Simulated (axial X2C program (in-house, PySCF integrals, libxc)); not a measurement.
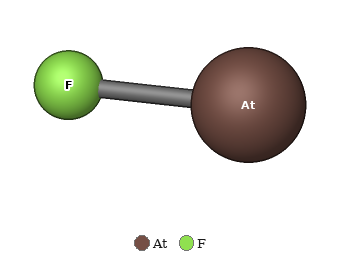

*The molecule at the reference distance of 1.973 Å.*

**Relativistic diatomic calculation for AtF⁺**

AtF⁺, single determinant with M_S = 1/2 and |Λ| = 1. Computed at this level: r2SCAN, spin-free X2C-1e, At dyall-cv3z, F dyall-av3z (cores contracted) (axial X2C program (in-house, PySCF integrals, libxc)).

### Input
```
{"zs": [85, 9], "q": 1, "bas": ["dyall-cv3z", "dyall-av3z"], "levels": ["PBE0", "HF", "r2SCAN"], "cc": true, "r0": 2.11, "thr": -1.0, "nmax": 90, "npts": 10, "nst": 2, "ntry": 6}
```

The line is the task of a batch: nuclear charges, charge, bases, the levels to run, a first guess of the distance and further settings. This report covers r2SCAN without spin-orbit coupling. The log is that of the reference distance 1.973 Å.

Hardware: 1 thread of Arm Neoverse V2, 24 GiB of memory available, shared host.

Launched within a batch (the task file carries these settings):
```bash
python <driver script> task.json out
```

### Output
```
spin-free X2C-1e  r2SCAN
basis functions 202  fitting functions 1093  grid points 5077
iter        total energy     max residual
   1     -22973.414824184     4.45e-01
   2     -22973.418590484     1.05e-02
   3     -22973.418943713     3.93e-02
   4     -22973.418995131     5.47e-03
   5     -22973.419043491     6.18e-03
   6     -22973.419045694     1.05e-03
   7     -22973.419046136     5.76e-04
   8     -22973.419046185     2.68e-04
   9     -22973.419046212     7.85e-05
  10     -22973.419046213     2.91e-05
  11     -22973.419046213     6.15e-06
converged
one-electron -31736.24636193  Coulomb 8988.94343091  exact exchange 0.00000000  xc functional -431.29633129  nuclear repulsion 205.18021609
```

### The points of the curve

```csv
R (Å),E (hartree),"dipole (D; origin at the first atom, positive when the second is positive)",highest filled (eV),lowest empty (eV)
1.716,−22973.382486,−0.51,−13.39,−13.39
1.795,−22973.406440,−0.78,−13.55,−13.55
1.855,−22973.415643,−0.96,−13.66,−13.66
1.914,−22973.419382,−1.12,−13.77,−13.77
1.973,−22973.419046,−1.26,−13.87,−13.87
2.042,−22973.414913,−1.40,−13.97,−13.97
2.111,−22973.407987,−1.52,−14.06,−14.06
2.200,−22973.396464,−1.64,−14.17,−14.17
2.308,−22973.380318,−1.74,−14.27,−14.27
2.466,−22973.356789,−1.66,−14.29,−14.29
```

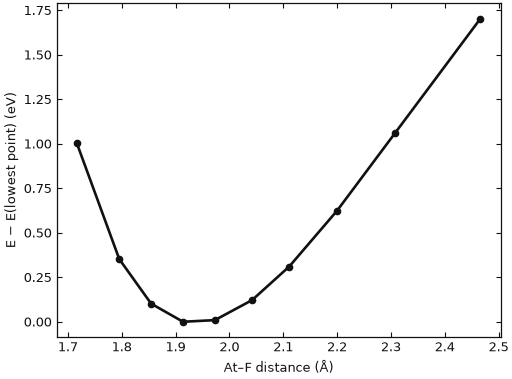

*Energy at 10 bond lengths, for one set of occupations held fixed; the line joins the points.*

A polynomial of degree 6 through 9 points gives rₑ = 1.937 Å, ωₑ = 660.4 cm⁻¹, ωₑxₑ = 2.6 cm⁻¹ and Bₑ = 0.2579 cm⁻¹. The minimum lies 2.60 eV below At⁺ + F, each computed as one determinant at the same level.

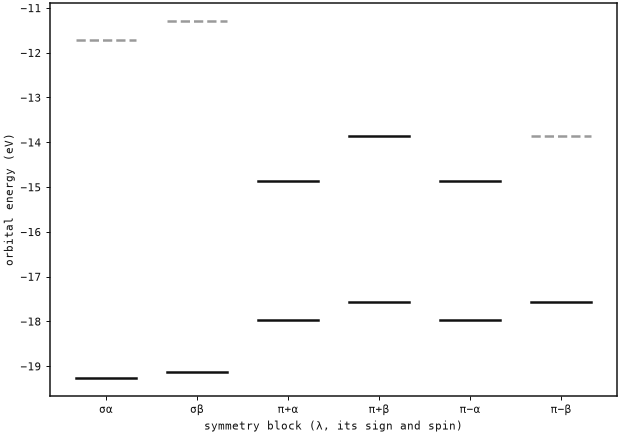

*Orbital energies near the frontier at 1.97 Å, filled (solid) and empty (dashed); a label such as π−α means λ = −1 and α spin.*

The highest filled orbital (π+β; 84 % At p, 13 % F p) lies at −13.87 eV, the lowest empty one (π−β; 84 % At p, 13 % F p) at −13.87 eV.

### Key numbers

- outcome: converged
- bond length rₑ: 1.937 Å
- ωₑ: 660.4 cm⁻¹
- energy at the minimum: −22973.41967 hartree
- depth below the fragments: 2.60 eV
- largest ⟨S²⟩ along the curve: 0.92
- wall time: 8.7 s
- peak memory: 0.87 GiB

### Remarks

⟨S²⟩ reaches 0.92 where a pure state of this multiplicity has 0.75, so the determinant is spin-contaminated. Limits: the highest filled and lowest empty levels coincide, as for a half-filled degenerate pair.
